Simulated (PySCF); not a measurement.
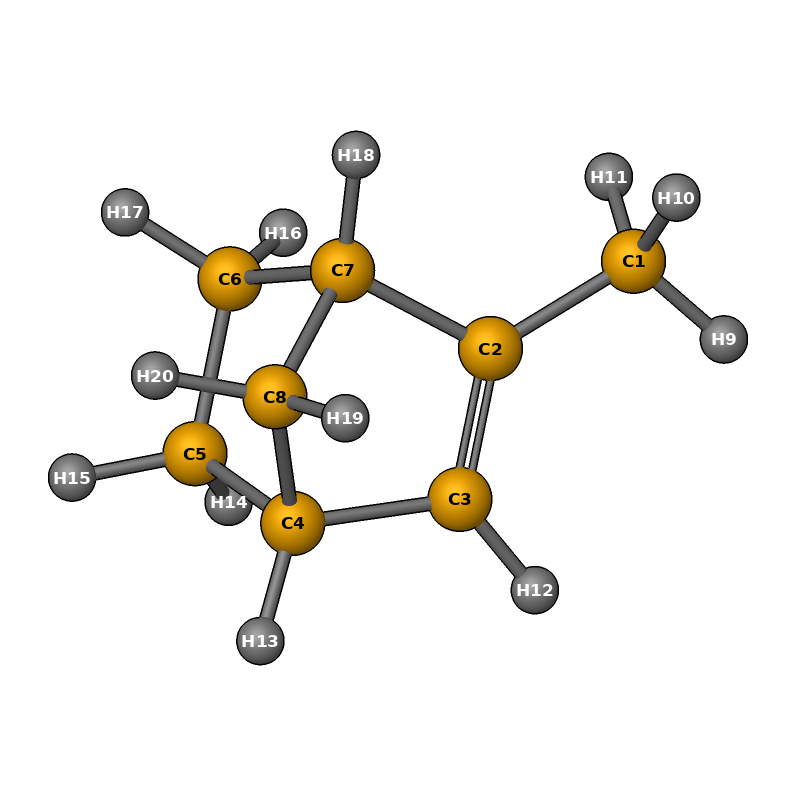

The questions are on isotropic NMR shieldings of the H atoms. The geometry was computed by an optimisation with GFN2-xTB. No frequency run is at hand to confirm it as a minimum. Level of theory: GIAO PBE0/pcSseg-1 NMR shielding, non-relativistic, gas phase (PySCF 2.14.0).

Q: Which H atom is the most shielded (lowest chemical shift)?

A: H16 (30.71 ppm).

Q: Which H atom is the least shielded (highest chemical shift)?

A: H12 (25.77 ppm).

Q: How wide is the range of H shifts?

A: 4.94 ppm.

Give the isotropic NMR shieldings of the H atoms atom by atom.

| atom | σ (ppm) |
| --- | --- |
| H9 | 29.83 |
| H10 | 29.73 |
| H11 | 29.87 |
| H12 | 25.77 |
| H13 | 29.07 |
| H14 | 30.58 |
| H15 | 29.94 |
| H16 | 30.71 |
| H17 | 30.03 |
| H18 | 29.30 |
| H19 | 30.29 |
| H20 | 30.69 |

Cost: the PBE0/pcSseg-1 NMR shielding run behind this (20 atoms in its input) needed 39 s (wall time) on one thread of Arm Neoverse V1, with a peak memory of 0.86 GiB. The host was shared, so the time is rough.
